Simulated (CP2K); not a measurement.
Input

```
&GLOBAL
  PROJECT al_scf
  RUN_TYPE ENERGY_FORCE
  PRINT_LEVEL LOW
&END GLOBAL
&FORCE_EVAL
  METHOD QS
  STRESS_TENSOR ANALYTICAL
  &DFT
    BASIS_SET_FILE_NAME BASIS_MOLOPT_UZH
    POTENTIAL_FILE_NAME POTENTIAL_UZH
    &MGRID
      CUTOFF 500
      REL_CUTOFF 60
      NGRIDS 5
    &END MGRID
    &QS
      METHOD GAPW_XC
      EPS_DEFAULT 1.0E-9
    &END QS
    &KPOINTS
      SCHEME MONKHORST-PACK 7 7 10
      GAMMA_CENTERED T
      SYMMETRY T
      SYMMETRY_BACKEND SPGLIB
    &END KPOINTS
    &SCF
      SCF_GUESS ATOMIC
      EPS_SCF 1.0E-6
      MAX_SCF 100
      ADDED_MOS 10
      CHOLESKY OFF
      EPS_EIGVAL 1.0E-7
      &DIAGONALIZATION ON
        ALGORITHM STANDARD
      &END DIAGONALIZATION
      &MIXING ON
        METHOD BROYDEN_MIXING
        ALPHA 0.4
        BETA 1.5
        NBUFFER 8
      &END MIXING
      &SMEAR ON
        METHOD FERMI_DIRAC
        ELECTRONIC_TEMPERATURE [K] 580.226
      &END SMEAR
    &END SCF
    &XC
      &XC_FUNCTIONAL
        &GGA_X_PBE
        &END GGA_X_PBE
        &GGA_C_PBE
        &END GGA_C_PBE
      &END XC_FUNCTIONAL
    &END XC
    &PRINT
      &KPOINTS ON
      &END KPOINTS
      &MULLIKEN ON
      &END MULLIKEN
      &MO ON
        ENERGIES T
        OCCUPATION_NUMBERS T
        &EACH
          QS_SCF 0
        &END EACH
        ADD_LAST NUMERIC
      &END MO
      &LOWDIN ON
      &END LOWDIN
      &HIRSHFELD ON
        SHAPE_FUNCTION DENSITY
      &END HIRSHFELD
      &E_DENSITY_CUBE ON
        STRIDE 2
      &END E_DENSITY_CUBE
      &V_HARTREE_CUBE ON
        STRIDE 2
      &END V_HARTREE_CUBE
    &END PRINT
  &END DFT
  &SUBSYS
    &CELL
      ABC 4.4916000000 4.4916002567 2.7226000000
      ALPHA_BETA_GAMMA 90.0000000000 90.0000000000 119.9999981098
      PERIODIC XYZ
    &END CELL
    &COORD
      Al  -0.0039660828 2.6250274053 -0.0093004016
      Al  2.2342655712 1.3077175299 0.0076559512
    &END COORD
    &KIND Al
      BASIS_SET TZVP-MOLOPT-PBE-GTH-q3
      POTENTIAL GTH-PBE-q3
      LEBEDEV_GRID 110
      RADIAL_GRID 80
    &END KIND
    &PRINT
      &ATOMIC_COORDINATES ON
      &END ATOMIC_COORDINATES
      &CELL ON
      &END CELL
      &SYMMETRY ON
      &END SYMMETRY
    &END PRINT
  &END SUBSYS
  &PRINT
    &FORCES ON
    &END FORCES
    &STRESS_TENSOR ON
    &END STRESS_TENSOR
  &END PRINT
&END FORCE_EVAL
```

Command:

```sh
OMP_NUM_THREADS=1 cp2k.psmp -i al_scf.inp -o al_scf.out
```

Below, planes, directions and counts refer to the standardised cell (a = 7.78 Å, b = 4.49 Å, c = 2.72 Å, α = 90.00°, β = 90.00°, γ = 90.00°).

Space group P-1; a generated structure, not necessarily the stable one; changed on purpose from its base cell (atoms moved at random by about 0.02 A; method = GAPW XC).

Theory: CP2K, Kohn-Sham DFT of a periodic cell, PBE, GTH-PBE with UZH-TZVP basis.

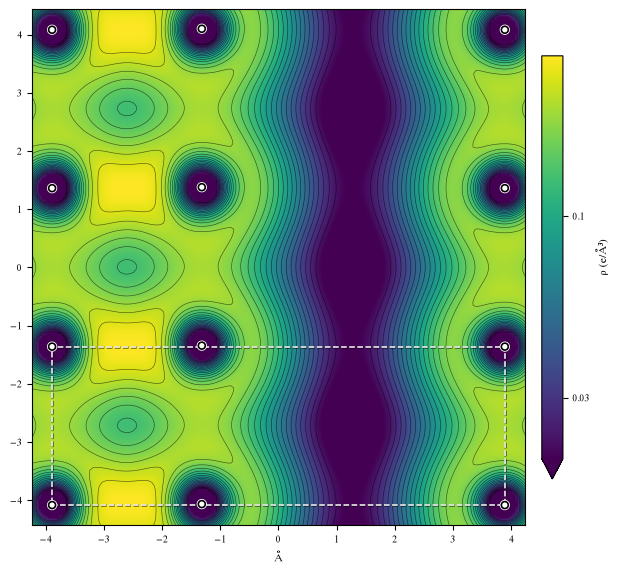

Al. Valence charge density (pseudo) on the (010) plane of the standardised cell. Circles mark the nuclei in the plane (Al).

The density is the valence pseudo-density of a pseudopotential calculation; it isn't the true density close to the nuclei.

Read the bonding off the picture.

Answer.
- The plane passes through Al nuclei.
- Al–Al (2.57 Å): the density is about 0.29 e/Å³ at the midpoint.
- Al–Al (2.72 Å): ρ is about 0.2 e/Å³ halfway.
- Between the atoms the lowest density in this plane is 0.01 e/Å³.

The PBE single point behind this (2 atoms in its input) took 65 s (wall time) on one thread of Arm Neoverse V2. The host was shared with other jobs, which can slow a run.
